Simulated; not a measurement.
**Single-point calculation of MgF₃**

MgF₃ (P6₃/mmc, 8 atoms in the cell), computed with DFT PBE, scalar-relativistic, plane waves, PAW, no spin polarisation.

The structure was made by swapping elements on the sites of another compound; it need not be a known phase. It belongs to a series of runs on one base structure; here: Ni3Sn (D0_19) type (P6_3/mmc, No. 194). Figures and captions count atoms from 1; the log counts them from 0 in places.

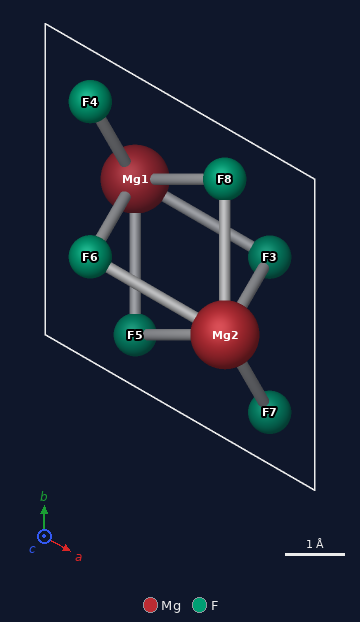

Fig. 1: The structure as given in the input (ball-and-stick view of the cell of the calculation, along the c axis; atoms are numbered from 1 in the order of the input).

Input
```yaml
crystal:
  lattice:
    - [5.2816780988, 0.0, 0.0]
    - [-2.6408390494, 4.5740674082, 0.0]
    - [0.0, 0.0, 4.2393615966]
  atoms:
    - { symbol: Mg, position: [0.3333333333, 0.6666666667, 0.25] }
    - { symbol: Mg, position: [0.6666666667, 0.3333333333, 0.75] }
    - { symbol: F, position: [0.833, 0.666, 0.25] }
    - { symbol: F, position: [0.167, 0.833, 0.75] }
    - { symbol: F, position: [0.334, 0.167, 0.25] }
    - { symbol: F, position: [0.167, 0.334, 0.75] }
    - { symbol: F, position: [0.833, 0.167, 0.25] }
    - { symbol: F, position: [0.666, 0.833, 0.75] }
basis:
  ecutwfc: 420
kpoints:
  mp_grid: { grid: [6, 6, 4] }
hamiltonian:
  xc: pbe
scf:
  occupations: { method: gaussian, width: 0.1 }
  lower_state_search: "off"
output:
  forces: true
  stress: true
  eigenvalues: true
```

Machine: 1 thread of Arm Neoverse V1, 24 GiB of memory available, shared host.

Run as:
```bash
dft run input.yaml --threads 1 --pin off --max-ram 2560MiB --backend cpu --events-out ev --progress --plain --runs-dir out
```

Output
```
Engine: dft, aarch64-unknown-linux-gnu
Pseudopotentials: kind: paw
Pseudopotential: Mg, paw, valence charge 10, recommended cutoff 420 eV (normal), Mg.paw
Pseudopotential: F, paw, valence charge 7, recommended cutoff 420 eV (normal), F.paw
Functional definition: PBE
  parameter kappa = 0.804
  parameter beta = 0.06672455060314922
  exchange = pbe_x(kappa = kappa, mu = beta*pi^2/3)
  correlation = pbe_c(beta = beta)
Crystal: 8 atoms, lattice volume = 102.418 Å³
Basis set: ecut = 420 eV, 2013 PW (Γ), exchange–correlation on 72×72×60 points (8 copies of the dense FFT grid, shifted against one another)
Bands: 39, of which v1, the nominal top of the filled ones, is band 31 counted from 1 (30 counted from 0)
Symmetry: 24 space group operations
Space group: P63/mmc (ITA 194), of the structure as read, at distance tolerance 4.7e-5 Å
k-points: 21 of 144
Non-local potential: Mg, projectors of the file, l = 0: 3, l = 1: 2, l = 2: 1
Non-local potential: F, projectors of the file, l = 0: 2, l = 1: 2, l = 2: 1
PAW form: soft (Blöchl's): semilocal exchange-correlation on the pseudo side does not see the compensation charge
PAW one-centre angular grid: Mg, 110 points (default); XC on 64 Gauss nodes
PAW one-centre angular grid: F, 110 points (default); XC on 64 Gauss nodes
Initial density: superposition of atomic densities (neutral atoms: chi_scale 0, normalization atom), corrected by the library's trained network
Initial wavefunctions: pseudopotential atomic-orbital guess
Functional: x = pbe(κ = 0.804, μ = 0.2195149727645171), c = pbe(β = 0.06672455060314922)
SCF iter   1: F=—  HF=-8695.289681 eV  |F-HF|=—  |Δ(HF+E_count)|=         —  Δρ=7.29e-3  dr2=1.18e-2  ethr=1.77e-3  ⟨swp⟩=5.4  Hψ=3191  notcnv=0  defer=22
preconditioner: auto → Kerker (q_TF=auto, 2.509 Å⁻¹)  [metal: Δε(μ)=0.007 eV  Ē_g=14.799 eV  σ=0.100 eV  W_gap=0.04  n_scr=26 (ndim 8)  ℏωp=24.9 eV  f_vac=0.010  D(μ)=21.51/eV (n_scr^D=392)]
SCF iter   2: F=—  HF=-8695.287468 eV  |F-HF|=—  |Δ(HF+E_count)|=   2.21e-3  Δρ=1.52e-3  dr2=1.13e-3  ethr=1.90e-5  ⟨swp⟩=1.6  Hψ=1205  notcnv=0  defer=44
SCF iter   3: F=—  HF=-8695.287410 eV  |F-HF|=—  |Δ(HF+E_count)|=   5.76e-5  Δρ=5.67e-4  dr2=3.81e-4  ethr=1.82e-6  ⟨swp⟩=1.8  Hψ=996  notcnv=0  defer=44
SCF iter   4: F=—  HF=-8695.287493 eV  |F-HF|=—  |Δ(HF+E_count)|=   8.29e-5  Δρ=1.69e-4  dr2=7.66e-5  ethr=6.14e-7  ⟨swp⟩=2.3  Hψ=1167  notcnv=0  defer=44
SCF iter   5: F=—  HF=-8695.287511 eV  |F-HF|=—  |Δ(HF+E_count)|=   1.80e-5  Δρ=6.65e-5  dr2=9.41e-6  ethr=1.24e-7  ⟨swp⟩=2.1  Hψ=1005  notcnv=0  defer=44
SCF iter   6: F=—  HF=-8695.287511 eV  |F-HF|=—  |Δ(HF+E_count)|=   5.57e-7  Δρ=3.20e-5  dr2=1.15e-6  ethr=1.52e-8  ⟨swp⟩=2.2  Hψ=1149  notcnv=0  defer=44
SCF iter   7: F=-8695.287511 eV  HF=-8695.287511 eV  |F-HF|=8.38e-8  |Δ(HF+E_count)|=   4.87e-7  Δρ=1.23e-5  dr2=7.81e-8  ethr=1.61e-10  ⟨swp⟩=8.0  Hψ=4010  notcnv=0
SCF 1 converged in 7 iterations: F = -8695.287511 eV  dr2 = 7.81e-8
  greatest PAW one-centre occupation: 1.000 electrons in one spin orbital (limit 2), on the Mg atom at site 1 (counted from 0), in its partial waves of l = 0
```

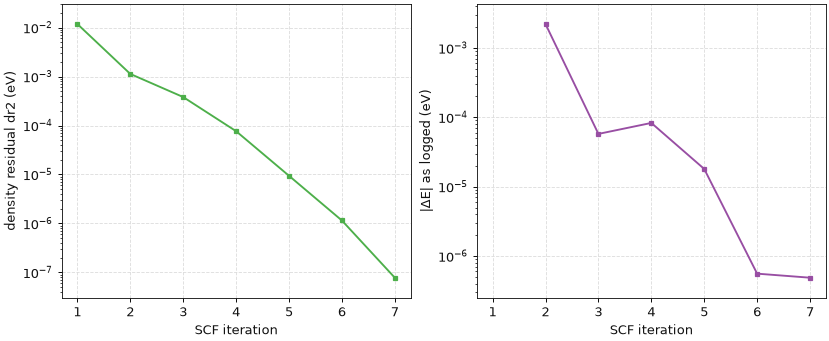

Fig. 2: Convergence of the self-consistent field: density residual dr2 and size of the energy change against the SCF iteration. The residual falls at every step.

```
SCF converged after 7 iterations
Free energy (F): -8695.287511 eV
Harris-Foulkes:  -8695.287511 eV  (|F-HF|=8.38e-8)
Internal energy: -8695.182850 eV  (E = F + TS)
E sigma→0 (E₀):  -8695.235181 eV
Entropy (-TS):   -0.104661 eV (-13.083 meV/atom)
Fermi energy:    1.018978 eV
--- Per-component energies (eV) ---
  E_band       = -1008.811698
  E_kinetic    = 1368.992812
  E_local      = -6225.506741  (includes V_loc(G=0)·N_el)
  E_nonlocal   = 630.377917
  E_hartree    = 2174.470233
  E_xc         = -529.330597
  E_vxc        = -678.211862  (∫ρ·V_xc dr)
  E_paw        = -1786.046998  (= ΣΔE_a)
  E_vpaw       = -453.411341  (= ΣTr[D̂ρ^β])
  E_aug_tail   = 0.012339  (compensation charges beyond the density's cutoff)
  E_ewald      = -4328.151815
  E_smearing   = -0.104661  (= −TS)
  E_closure    = 0.000000  (closes the sum)
  Σ components = -8695.287511   (vs F -8695.287511, Δ=0.00e0)
--- Forces (eV/Å), atoms counted from 1 ---
  atom   1  Mg     0.00000000     0.00000000     0.00000000
  atom   2  Mg     0.00000000    -0.00000000    -0.00000000
  atom   3  F      0.00000000    -1.15298687    -0.00000000
  atom   4  F      0.99851592    -0.57649344    -0.00000000
  atom   5  F      0.99851592     0.57649344     0.00000000
  atom   6  F      0.00000000     1.15298687     0.00000000
  atom   7  F     -0.99851592     0.57649344     0.00000000
  atom   8  F     -0.99851592    -0.57649344    -0.00000000
  max |Σ_I F_I| component: 6.66e-16 eV/Å
--- Stress (GPa, compression-positive) ---
      -14.909573       0.000000       0.000000
        0.000000     -14.909573      -0.000000
        0.000000      -0.000000     -10.740282
  P = ⅓ Tr σ = -13.5198 GPa (-135.198 kbar)
--- Band table (eV; the first three rows and the last of 21) ---
  k-point 0: bands = ["-73.3978", "-73.3976", "-40.1494", "-40.1494", "-40.1476", "-40.1476", "-40.1462", "-40.1446", "-19.4116", "-18.6607", "-18.6607", "-18.6369", "-18.3380", "-18.3380", "-1.9754", "-1.8210", "-1.4527", "-1.4527", "-1.2143", "-0.6868", "-0.6868", "-0.4292", "-0.4292", "0.1815", "0.5744", "0.5744", "0.8042", "0.9913", "1.0029", "1.0029", "1.1086", "1.1086", "5.0761", "8.0068", "11.8522", "11.8522", "12.0043", "13.7284", "13.7284"]
  k-point 1: bands = ["-73.3978", "-73.3977", "-40.1491", "-40.1491", "-40.1479", "-40.1479", "-40.1462", "-40.1450", "-19.3018", "-18.7541", "-18.6125", "-18.6125", "-18.3842", "-18.3842", "-1.8500", "-1.7820", "-1.6495", "-1.6495", "-1.1085", "-1.1085", "-1.0813", "0.0540", "0.0540", "0.1502", "0.2936", "0.7437", "0.7437", "0.8666", "1.0452", "1.0452", "1.0897", "1.0897", "5.9039", "7.7533", "11.9693", "12.0466", "12.0466", "13.2498", "13.8518"]
  k-point 2: bands = ["-73.3977", "-73.3977", "-40.1485", "-40.1485", "-40.1485", "-40.1485", "-40.1459", "-40.1459", "-19.0317", "-19.0317", "-18.4974", "-18.4974", "-18.4974", "-18.4974", "-1.6782", "-1.6782", "-1.5995", "-1.5995", "-1.5995", "-1.5995", "-0.7369", "-0.7369", "0.5735", "0.5735", "0.6569", "0.6569", "0.6569", "0.6569", "1.0575", "1.0575", "1.0575", "1.0575", "7.1247", "7.1247", "12.0878", "12.0878", "12.7403", "12.7403", "12.7403"]
  k-point 20: bands = ["-73.3977", "-73.3977", "-40.1489", "-40.1489", "-40.1485", "-40.1485", "-40.1454", "-40.1454", "-18.8085", "-18.8085", "-18.7307", "-18.7307", "-18.5022", "-18.5022", "-1.9857", "-1.9857", "-1.0699", "-1.0699", "-0.8185", "-0.8185", "-0.4565", "-0.4565", "-0.3707", "-0.3707", "0.4291", "0.4291", "0.5261", "0.5261", "0.8886", "0.8886", "0.8919", "0.8919", "8.2199", "8.2199", "10.2666", "10.2666", "11.7767", "11.7767", "14.1160"]
```

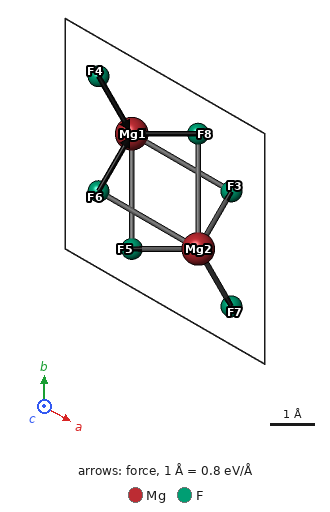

Fig. 3: Forces on the atoms as black arrows (ball-and-stick view of the cell of the calculation, along the c axis; atoms are numbered from 1 in the order of the input). The largest act on all 6 F atoms (1.15 eV/Å). The geometry is not a stationary point of this energy.

Key numbers

- outcome: converged
- space group (tolerance 0.01 Å): P6₃/mmc (194)
- electrons treated: 62
- free energy: −8695.2875 eV
- Fermi energy: 1.019 eV
- gap on the k-point mesh: none (metallic)
- pressure: −13.52 GPa
- largest force (length of the vector): 1.153 eV/Å
- wall time: 4.4 s
- peak memory: 0.34 GiB

The cell is under a tension of 13.5 GPa at this level, so it is not at its equilibrium volume.
